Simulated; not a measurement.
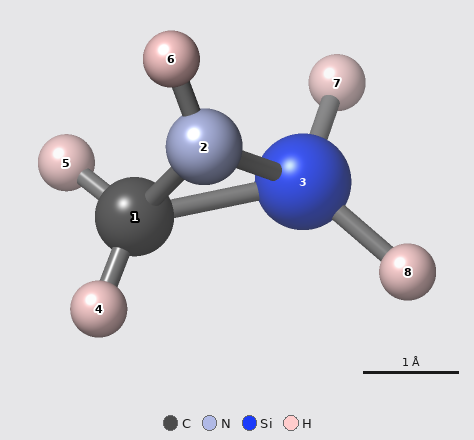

Figure 1. The structure as given in the input (ball-and-stick view, seen at a tilt; atoms are numbered from 1 in the order of the input). Bond lengths as drawn: C–H 1.09 Å, C–N 1.49 Å, C–Si 1.83 Å, H–N 1.01 Å, H–Si 1.48 Å and N–Si 1.72 Å.

Molecular dynamics of CH₅NSi

The run: molecular dynamics of CH₅NSi, SMILES C1N[SiH2]1. Method and program: RKS r2SCAN, rpa/def2-SVP.

The geometry comes from this level: PBE0-D4/def2-TZVP.

Input file
```yaml
crystal:
  periodic: [false, false, false]
  atoms:
    - {symbol: C, position_ang: [-0.618133, 0.324524, -0.625261]}
    - {symbol: N, position_ang: [-0.313857, 0.577719, 0.815229]}
    - {symbol: Si, position_ang: [0.569076, -0.779196, 0.221784]}
    - {symbol: H, position_ang: [-1.653817, 0.058637, -0.819449]}
    - {symbol: H, position_ang: [-0.215815, 1.030645, -1.350992]}
    - {symbol: H, position_ang: [0.092544, 1.476125, 1.029444]}
    - {symbol: H, position_ang: [2.003297, -0.648989, -0.125075]}
    - {symbol: H, position_ang: [0.228904, -2.096663, 0.798418]}
basis:
  gaussian: {orbitals: def2-SVP}
hamiltonian: {xc: {name: r2SCAN}}
correlation: {method: rpa}
md: {timestep: 0.5 fs, n_steps: 20, ensemble: nvt_langevin, temperature: 1000, initial_velocities: maxwell_boltzmann, friction: 0.01, seed: 184}
```

Run on 2 threads of Arm Neoverse V1, 23 GiB of memory available, shared host.

Launch command:
```bash
dft run in.yaml --threads 2 --pin off --events-out ev --progress --plain --max-ram 4352MiB
```

What the program printed
```
Error: forces are implemented only for Hartree–Fock and Kohn–Sham states of molecules, for MP2, coupled cluster and FCI on these and for active spaces without a correction or with SC-NEVPT2: ask for no forces
```

Outcome

```csv
quantity,value
outcome,refused by the program
```

What went wrong

The program refused the input: “forces are implemented only for Hartree–Fock and Kohn–Sham states of molecules, for MP2, coupled cluster and FCI on these and for active spaces without a correction or with SC-NEVPT2: ask for no forces”

Timing: the run behind this (8 atoms in its input) lasted 0.05 s of wall time on 2 threads of Arm Neoverse V1. The machine was shared, and the program was a development build.
